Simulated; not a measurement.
System: ZrS₂, space group P-3m1 (No. 164) (cell built by us, not taken from a database).

Structure:
```yaml
crystal:
  lattice:
    - [3.67440, 0.00000, 0.00000]
    - [-1.83720, 3.18212, 0.00000]
    - [0.00000, 0.00000, 5.62258]
  atoms:
    - { symbol: Zr, position: [0.00000, 0.00000, 0.00000] }
    - { symbol: S, position: [0.33333, 0.66667, 0.25484] }
    - { symbol: S, position: [0.66667, 0.33333, 0.74516] }
```

Calculation: Born effective charges by linear response at the zone centre, in units of the proton charge, Cartesian axes of the given cell; DFT, r2SCAN, plane waves, PAW. Level: r2SCAN, no spin polarisation.

periodic directions 3; potentials PAW; wave cutoff 500 eV; k mesh 6×6×4.

What does the calculation give for the mean Born effective charge of each atom? The cases: Zr; S 1; S 2.

The largest in size is that of Zr, 5.21 e, and the charges add up to 0.00 e. Zr is the most anisotropic: its diagonal components run from 2.16 to 6.73 e. The Born charge xx, in e, is 6.729 for Zr, −3.365 for S 1 and −3.365 for S 2. The Born charge zz, in e, is 2.157 for Zr, −1.079 for S 1 and −1.079 for S 2.

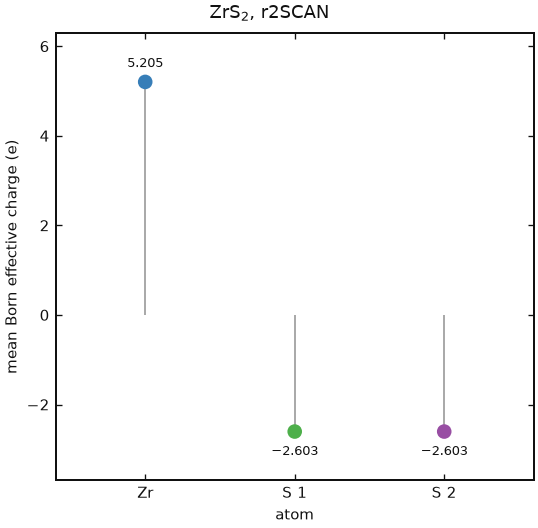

Run time: the run behind this (3 atoms in its input) took 86 s on 2 threads of AMD EPYC 7R13 (Zen 3), with a peak memory of 1.5 GiB. The command was `dft run input.yaml --threads 2 --pin off --max-ram 20275MiB --backend cpu --events-out ev --progress --plain --runs-dir out`. The host was shared, so the time is rough. The program was a development build.
